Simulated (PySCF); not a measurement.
Run report: C2H11NOSi2, excited-state calculation

System: C2H11NOSi2.
Method: TDA OPBE/def2-SVPD, vertical, gas phase, core orbitals frozen in the response (PySCF 2.14.0).

The geometry comes from this level: GFN2-xTB. It belongs to a series of runs on one base structure; here: OPBE/def2-SVPD; 1 states, TDA; guess sap; aux def2-qzvpp-jkfit.

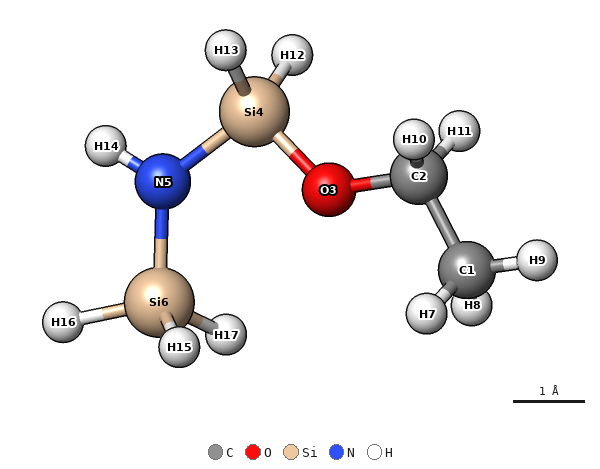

The structure as given in the input (ball-and-stick view, seen at a tilt; atoms are numbered from 1 in the order of the input). Bond lengths as drawn: C–C 1.52 Å, C–H 1.09 to 1.10 Å, C–O 1.40 Å, H–N 1.00 Å, H–Si 1.46 to 1.47 Å, N–Si 1.72 to 1.73 Å and O–Si 1.61 Å.

Input file:
```
{"job": {"kind": "uv", "xc": "OPBE", "basis": "def2-SVPD", "nstates": 1, "ntriplets": 2, "tda": true, "scf": {"guess": "sap", "aux": "def2-qzvpp-jkfit"}}, "charge": 0, "multiplicity": 1}
C     -2.326736     0.176786    -1.162370
C     -1.822896    -0.318499     0.185121
O     -0.443076    -0.123284     0.263749
Si     0.567235    -0.599348     1.429632
N      2.066155    -0.013217     0.822063
Si     2.409494     0.691354    -0.723749
H     -2.098846     1.233444    -1.274574
H     -1.833948    -0.369359    -1.962409
H     -3.401070     0.032478    -1.237191
H     -2.316865     0.227307     0.999363
H     -2.056128    -1.383765     0.309818
H      0.559323    -2.062527     1.569418
H      0.247485     0.021596     2.720941
H      2.844153    -0.155179     1.440808
H      1.597972     1.891863    -0.930273
H      3.834405     1.034185    -0.657200
H      2.166345    -0.271802    -1.803055
```

The first line tells a small driver script what to run in PySCF; the rest is the geometry in Å.

Hardware: 1 CPU thread, shared host.

Run as:
```bash
OMP_NUM_THREADS=1 python <driver script> task.json out
```

Log:
```
final grid: 127560 points
cycle   1  E = -769.5880563143  dE =  1.951e+01  |g| = 6.628e+00  |ddm| = 2.968e+02
cycle   2  E = -747.5923526240  dE =  2.200e+01  |g| = 1.070e+01  |ddm| = 2.944e+02
cycle   3  E = -785.5059663119  dE = -3.791e+01  |g| = 4.443e+00  |ddm| = 3.045e+01
cycle   4  E = -786.1203854764  dE = -6.144e-01  |g| = 3.963e+00  |ddm| = 1.506e+01
cycle   5  E = -790.8070959113  dE = -4.687e+00  |g| = 1.494e+00  |ddm| = 9.652e+00
cycle   6  E = -791.1814752100  dE = -3.744e-01  |g| = 8.521e-01  |ddm| = 2.174e+00
cycle   7  E = -791.3199667740  dE = -1.385e-01  |g| = 3.514e-01  |ddm| = 1.491e+00
cycle   8  E = -791.3426275219  dE = -2.266e-02  |g| = 1.291e-01  |ddm| = 5.685e-01
cycle   9  E = -791.3457841614  dE = -3.157e-03  |g| = 3.596e-02  |ddm| = 1.726e-01
cycle  10  E = -791.3460951568  dE = -3.110e-04  |g| = 9.149e-03  |ddm| = 7.214e-02
cycle  11  E = -791.3461156833  dE = -2.053e-05  |g| = 2.865e-03  |ddm| = 1.530e-02
cycle  12  E = -791.3461177181  dE = -2.035e-06  |g| = 5.761e-04  |ddm| = 4.308e-03
cycle  13  E = -791.3461178145  dE = -9.635e-08  |g| = 8.474e-05  |ddm| = 1.197e-03
cycle  14  E = -791.3461178167  dE = -2.169e-09  |g| = 2.487e-05  |ddm| = 2.819e-04
cycle  15  E = -791.3461178169  dE = -1.990e-10  |g| = 5.868e-06  |ddm| = 7.846e-05
converged SCF energy = -791.3461178169

Static polarisability (au): isotropic 89.511, principal 76.826 91.880 99.829

Singlet excitations
state   eV       nm        f      main configurations
  1   5.6312    220.2   0.00596   H->L 0.99

Triplet excitations (Tamm-Dancoff, eV): 5.3918 5.7363
```

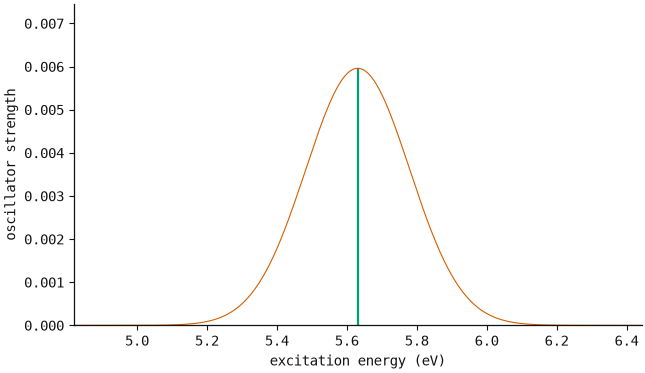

Computed excitations as sticks (degenerate states added up, dark ones marked on the axis), with a Gaussian envelope of 0.35 eV full width at half maximum, scaled to the tallest. Of the 1 states the lowest lies at 5.63 eV (f = 0.006); the strongest line is at 5.63 eV, or 220 nm (f = 0.006).

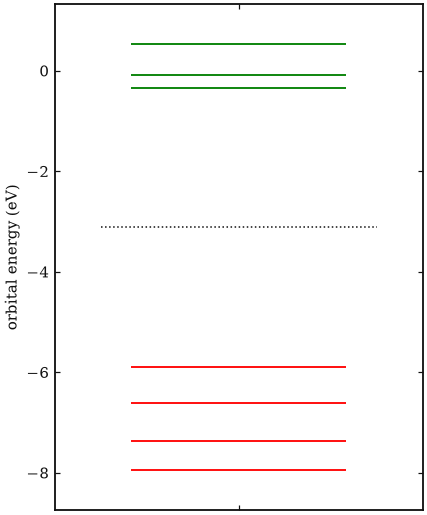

Orbital energies near the frontier; the dotted line parts filled from empty levels, and levels within 0.02 eV of each other stand side by side. Highest filled −5.89 eV, lowest empty −0.34 eV, 5.55 eV apart.

Results in brief:

| quantity | value |
| --- | --- |
| outcome | converged |
| total energy | −791.346118 hartree |
| HOMO | −5.89 eV |
| LUMO | −0.34 eV |
| dipole moment | 1.01 D |
| mean polarisability | 89.51 a.u. |
| lowest singlet excitation | 5.63 eV |
| wall time | 38 s |
| peak memory | 0.66 GiB |

Notes:

Settings chosen away from the usual ones: OPBE/def2-SVPD; 1 states, TDA; guess sap; aux def2-qzvpp-jkfit.

Hardware: one thread of Arm Neoverse V2. The machine was shared with other jobs.
